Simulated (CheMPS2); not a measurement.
**DMRG/STO-6G run of CPO− (SMILES [O-]C#P)**

Aim: the vertical singlet–triplet gap of CPO− at DMRG/STO-6G, from 2 runs. 

The results are computed with CheMPS2 1.8.12.

2 further runs of the same task are left out: 2 set aside as unsound or not needed.

### 1 The system as given

CPO− has 3 atoms, charge -1, and is taken as a singlet. SMILES: `[O-]C#P`. The coordinates come from a GFN2-xTB relaxation.

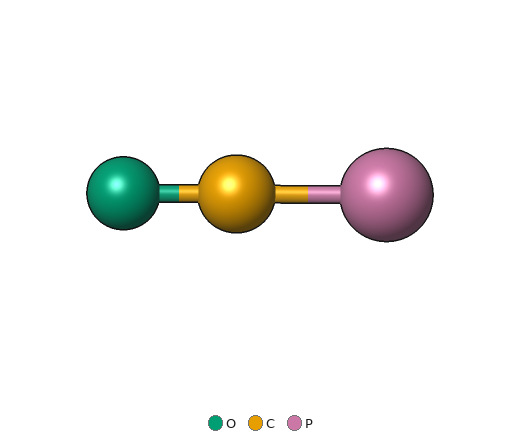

The structure, seen from a chosen angle (oxygen teal, carbon amber, phosphorus pink).

### 2 A single-point energy at DMRG/STO-6G

Contents of prepare.py:

```python
from pyscf import ao2mo, cc, dft, gto, mcscf, mp, scf
from pyscf.tools import fcidump

mol = gto.M(atom="mol.xyz", basis="sto-6g", charge=-1, spin=0, verbose=4)
print("nao = %d" % (mol.nao))
mf = scf.RHF(mol)
mf.conv_tol = 1e-10
mf.max_cycle = 200
mf.kernel()
if not mf.converged:
    mf = mf.newton().run(mf.mo_coeff, mf.mo_occ)
print("reference energy = %.10f" % (mf.e_tot))
ref = mf
pt = mp.MP2(ref, frozen=7).run()
mycc = cc.CCSD(ref, frozen=7)
mycc.max_cycle = 150
mycc.kernel()
print(f"MP2 total energy = {pt.e_tot:.10f}")
if mycc.converged:
    print(f"E(CCSD) = {mycc.e_tot:.10f}")
    print(f"E(CCSD(T)) = {mycc.e_tot + mycc.ccsd_t():.10f}")
    print(f"T1 = {mycc.get_t1_diagnostic():.4f}")
ks = dft.RKS(mol, xc="m06l").set(conv_tol=1e-9, verbose=3).run()
if ks.converged:
    print(f"E(M06-L) = {ks.e_tot:.8f}")
ks = dft.RKS(mol, xc="hse06").set(conv_tol=1e-9, verbose=3).run()
if ks.converged:
    print(f"E(HSE06) = {ks.e_tot:.8f}")
ks = dft.RKS(mol, xc="pbe").set(conv_tol=1e-9, verbose=3).run()
if ks.converged:
    print(f"E(PBE) = {ks.e_tot:.8f}")
occ_no, mo = mcscf.addons.make_natural_orbitals(mp.MP2(mf, frozen=7).run())
mf.mo_coeff = mo
cas = mcscf.CASCI(mf, 12, 16)
h1, ecore = cas.get_h1eff()
fcidump.from_integrals("FCIDUMP", h1, cas.get_h2eff(), 12, 16, nuc=ecore, ms=0)
ci = mcscf.CASCI(mf, 12, (8, 8))
ci.fix_spin_(ss=0)
ci.fcisolver.conv_tol = 1e-10
ci.fcisolver.max_cycle = 200
ci.kernel()
print("exact diagonalisation = %.10f" % (ci.e_tot))
```

Contents of chemps2.input:

```
FCIDUMP = FCIDUMP
GROUP = 0
MULTIPLICITY = 1
NELECTRONS = 16
IRREP = 0
EXCITATION = 0
SWEEP_STATES = 25, 50, 100, 100
SWEEP_ENERGY_CONV = 1e-05, 1e-05, 1e-05, 1e-07
SWEEP_MAX_SWEEPS = 3, 2, 4, 6
SWEEP_NOISE_PREFAC = 0.05, 0.05, 0.005, 0.0
SWEEP_DVDSON_RTOL = 3e-04, 3e-04, 3e-04, 3e-05
NOCC = 0
NACT = 12
NVIR = 0
MOLCAS_FIEDLER = TRUE
PRINT_CORR = FALSE
TMP_FOLDER = .
```

Started as:

```sh
$ python prepare.py && chemps2 --file=chemps2.input
```

The program printed:

```text
$ python prepare.py

[INPUT] verbose = 4
[INPUT] num. atoms = 3
[INPUT] num. electrons = 30
[INPUT] charge = -1
[INPUT] spin (= nelec alpha-beta = 2S) = 0
[INPUT] symmetry False subgroup None
[INPUT] Mole.unit = angstrom
[INPUT] Symbol           X                Y                Z      unit          X                Y                Z       unit  Magmom
[INPUT]  1 O      0.777240000000   0.927660000000   0.529290000000 AA    1.468770733057   1.753023336714   1.000213140471 Bohr   0.0
[INPUT]  2 C      0.076510000000   0.090600000000   0.052160000000 AA    0.144582945790   0.171209186886   0.098568114657 Bohr   0.0
[INPUT]  3 P     -0.853750000000  -1.018250000000  -0.581450000000 AA   -1.613353678847  -1.924213626338  -1.098781255128 Bohr   0.0

nuclear repulsion = 74.3769859459916
number of shells = 11
number of NR pGTOs = 114
number of NR cGTOs = 19
basis = sto-6g
ecp = {}
CPU time:         0.32
nao = 19

******** <class 'pyscf.scf.hf.RHF'> ********
method = RHF
initial guess = minao
damping factor = 0
level_shift factor = 0
DIIS = <class 'pyscf.scf.diis.CDIIS'>
diis_start_cycle = 1
diis_space = 8
diis_damp = 0
SCF conv_tol = 1e-10
SCF conv_tol_grad = None
SCF max_cycles = 200
direct_scf = True
direct_scf_tol = 1e-13
chkfile to save SCF result = tmpfu6k3v23
max_memory 1800 MB (current use 107 MB)
Set gradient conv threshold to 1e-05
[... 21 lines left out ...]
reference energy = -451.6266540716
[... 51 lines left out ...]
converged SCF energy = -452.954434051767
[... 52 lines left out ...]
CASCI converged
[... 89 lines left out ...]
***     Maximum discarded weight = 5.24564101414352e-05
[... 14 lines left out ...]
***     Maximum discarded weight = 0.000257166143984376
[... 14 lines left out ...]
***     Maximum discarded weight = 0.000260609456317063
[... 20 lines left out ...]
***     Minimum energy           = -451.825731510194
[... 14 lines left out ...]
***     Minimum energy           = -451.825746911074
[... 15 lines left out ...]
***     Maximum discarded weight = 7.30372078216791e-07
[... 14 lines left out ...]
***     Maximum discarded weight = 1.67387460277926e-06
[... 20 lines left out ...]
***     Minimum energy           = -451.825885890329
[... 15 lines left out ...]
***     Maximum discarded weight during the last sweep     = 1.68366254253008e-06
******************************************************************
```

Wall time 12 s (1 thread of Intel Xeon 6975P-C (Granite Rapids), shared host); peak memory 0.18 GiB.

### 3 The triplet: a single-point energy at DMRG/STO-6G

Contents of prepare.py:

```python
import numpy as np
from pyscf import ao2mo, cc, dft, gto, lo, mcscf, mp, scf
from pyscf.tools import fcidump

mol = gto.M(atom="""
O      0.777240     0.927660     0.529290
C      0.076510     0.090600     0.052160
P     -0.853750    -1.018250    -0.581450
""", basis="sto-6g", charge=-1, spin=2, verbose=3, max_memory=2000)
print("nao = %d" % (mol.nao))
mf = scf.ROHF(mol)
mf.conv_tol = 1e-10
mf.max_cycle = 200
mf.kernel()
if not mf.converged:
    mf = mf.newton().run(mf.mo_coeff, mf.mo_occ)
print(f"SCF energy = {mf.e_tot:.10f}")
# MP2, CCSD and CCSD(T) with the same frozen core
ref = scf.UHF(mol).run(mf.make_rdm1(), conv_tol=1e-10)
pt = mp.MP2(ref, frozen=7).run()
mycc = cc.CCSD(ref, frozen=7)
mycc.max_cycle = 150
mycc.kernel()
print("E(MP2) = %.10f" % (pt.e_tot))
if mycc.converged:
    print(f"E(CCSD) = {mycc.e_tot:.10f}")
    print(f"E(CCSD(T)) = {mycc.e_tot + mycc.ccsd_t():.10f}")
# a few density functionals on the same geometry and basis
ks = dft.UKS(mol, xc="m06l").set(conv_tol=1e-9, verbose=3).run(mf.make_rdm1())
if ks.converged:
    print(f"E(M06-L) = {ks.e_tot:.8f}")
ks = dft.UKS(mol, xc="hse06").set(conv_tol=1e-9, verbose=3).run(mf.make_rdm1())
if ks.converged:
    print("E(HSE06) = %.8f" % (ks.e_tot))
ks = dft.UKS(mol, xc="pbe").set(conv_tol=1e-9, verbose=3).run(mf.make_rdm1())
if ks.converged:
    print("E(PBE) = %.8f" % (ks.e_tot))
# localise doubly occupied and virtual orbitals apart
mo = mf.mo_coeff.copy()
for a, b in ((7, 14), (16, 19)):
    if b - a > 1:
        mo[:, a:b] = lo.Boys(mol, mo[:, a:b]).kernel()
mf.mo_coeff = mo
# FCIDUMP for the DMRG program
cas = mcscf.CASCI(mf, 12, 16)
h1, ecore = cas.get_h1eff()
fcidump.from_integrals("FCIDUMP", h1, cas.get_h2eff(), 12, 16, nuc=ecore, ms=2)
# FCI check
ci = mcscf.CASCI(mf, 12, (9, 7))
ci.fix_spin_(ss=2)
ci.fcisolver.conv_tol = 1e-10
ci.fcisolver.max_cycle = 200
ci.kernel()
print("exact diagonalisation = %.10f" % (ci.e_tot))
```

Contents of chemps2.input:

```
FCIDUMP = FCIDUMP
GROUP = 0
MULTIPLICITY = 3
NELECTRONS = 16
IRREP = 0
EXCITATION = 0
SWEEP_STATES = 12, 25, 50, 100, 100
SWEEP_ENERGY_CONV = 1e-05, 1e-05, 1e-05, 1e-05, 1e-07
SWEEP_MAX_SWEEPS = 4, 2, 4, 3, 6
SWEEP_NOISE_PREFAC = 0.5, 0.05, 0.05, 0.005, 0.0
SWEEP_DVDSON_RTOL = 1e-04, 1e-04, 1e-04, 1e-04, 1e-05
NOCC = 0
NACT = 12
NVIR = 0
MOLCAS_FIEDLER = TRUE
PRINT_CORR = TRUE
TMP_FOLDER = .
```

Started as:

```sh
$ python prepare.py && chemps2 --file=chemps2.input
```

The program printed:

```text
$ python prepare.py
nao = 19
converged SCF energy = -451.520345386678
SCF energy = -451.5203453867
converged SCF energy = -451.521944178475  <S^2> = 2.0050842  2S+1 = 3.0033875
E(UMP2) = -451.628065791249  E_corr = -0.106121612773839
E(SCS-UMP2) = -451.624517009478  E_corr = -0.102572831003692
E(UCCSD) = -451.6466675998984  E_corr = -0.1247234214237119
E(MP2) = -451.6280657912
E(CCSD) = -451.6466675999
UCCSD(T) correction = -0.00707947920033096
E(CCSD(T)) = -451.6537470791

WARN: HOMO 0.449106549760313 >= LUMO 0.309740267707569

WARN: HOMO 0.477900001263787 >= LUMO 0.304897442465796

WARN: HOMO 0.460765171930701 >= LUMO 0.304424919716604

WARN: HOMO 0.457691489267582 >= LUMO 0.304864992193257

WARN: HOMO 0.45751334558196 >= LUMO 0.304344949209848

WARN: HOMO 0.45749906461892 >= LUMO 0.304330772234032

WARN: HOMO 0.457501439693731 >= LUMO 0.304334185607046

WARN: HOMO 0.457501700228428 >= LUMO 0.304334358406804

WARN: HOMO 0.457501703233469 >= LUMO 0.304334346865945

WARN: HOMO 0.457501688734778 >= LUMO 0.304334361817382

WARN: HOMO 0.457501349478135 >= LUMO 0.304334817357387

WARN: HOMO 0.457455278296538 >= LUMO 0.304389013067816

WARN: HOMO 0.457457207283972 >= LUMO 0.304386713003412

WARN: HOMO 0.457469286983356 >= LUMO 0.304372793361853

WARN: HOMO 0.457383705498673 >= LUMO 0.304471274488406

[... 6 lines left out ...]
WARN: HOMO 0.45658317194757 >= LUMO 0.30538869091853
[... 17 lines left out ...]
WARN: HOMO 0.457448443728738 >= LUMO 0.304396631272912
[... 17 lines left out ...]
converged SCF energy = -452.770358918513  <S^2> = 2.0005057  2S+1 = 3.0003371
[... 18 lines left out ...]
WARN: HOMO 0.409681882190411 >= LUMO 0.338554320564938
[... 18 lines left out ...]
WARN: HOMO 0.459833406184767 >= LUMO 0.310155972690005
[... 108 lines left out ...]
***     Minimum energy           = -451.637178982096
[... 30 lines left out ...]
***     Maximum discarded weight = 0.00124121279551049
[... 36 lines left out ...]
***     Maximum discarded weight = 0.000208503455249776
[... 36 lines left out ...]
***     Maximum discarded weight = 0.000207581194299244
[... 37 lines left out ...]
***     Maximum discarded weight during the last sweep     = 0.000219436340676513
[... 35 lines left out ...]
***     Minimum energy           = -451.662500252043
[... 37 lines left out ...]
***     Maximum discarded weight during the last sweep     = 5.87157696470722e-05
[... 78 lines left out ...]
Singlet diradical correlation function = < d_i,up d_j,down > + < d_i,down d_j,up > - < d_i,up > * < d_j,down > - < d_i,down > * < d_j,up >
Hamiltonian index order is used!

   Columns 1 to 8

   -0.000363    0.000765    0.000853    0.003920    0.003112    0.000167   -0.001125   -0.003766
    0.000765   -0.000209    0.000214    0.000316    0.000765    0.000634    0.003082    0.001092
    0.000853    0.000214   -0.000027    0.000712    0.000853    0.000051   -0.000021   -0.000341
[... 8 lines of this table left out ...]
    0.004283    0.002406    0.003771    0.002532    0.004275    0.000520   -0.000248   -0.000829

   Columns 9 to 12

    0.003024    0.002574    0.000651    0.004283
    0.000182    0.000689    0.012161    0.002406
    0.000281    0.000656    0.000948    0.003771
[... 8 lines of this table left out ...]
    0.001520    0.001430    0.000703   -0.000176

--------------------------------------------------------
Two-orbital mutual information = 0.5 * ( s1(i) + s1(j) - s2(i,j) ) * ( 1 - delta(i,j) )
Hamiltonian index order is used!

   Columns 1 to 8

    0           0.000634    0.001616    0.011318    0.005296    0.000159    0.007909    0.002801
    0.000634    0           0.000307    0.000232    0.000679    0.002547    0.001613    0.001119
    0.001616    0.000307    0           0.003672    0.001470    0.000093    0.001785    0.000236
[... 8 lines of this table left out ...]
    0.014469    0.003857    0.011742    0.006500    0.014427    0.000585    0.000062    0.000161

   Columns 9 to 12

    0.014380    0.008071    0.000768    0.014469
    0.002288    0.002256    0.047228    0.003857
    0.001078    0.001623    0.001394    0.011742
[... 8 lines of this table left out ...]
    0.001990    0.002378    0.000913    0

--------------------------------------------------------
```

It took 28 s on 1 thread of Intel Xeon 6975P-C (Granite Rapids), shared host; peak memory 0.18 GiB.

### 4 Results

At DMRG/STO-6G, 7 core orbitals frozen:

| quantity | value |
| --- | --- |
| run 1, DMRG/STO-6G: total energy | -451.82589 Eh |
| run 1, DMRG/STO-6G: T1 diagnostic of the CCSD step | 0.019 |
| triplet: total energy | -451.66250 Eh |
| vertical energy of the triplet above the singlet | 4.446 eV |

What this shows: At this shape the triplet lies 4.45 eV (429 kJ/mol) above the singlet. For an anion a state so high probably lies above electron detachment. In a minimal basis such a difference can be off by several eV, whatever the method.
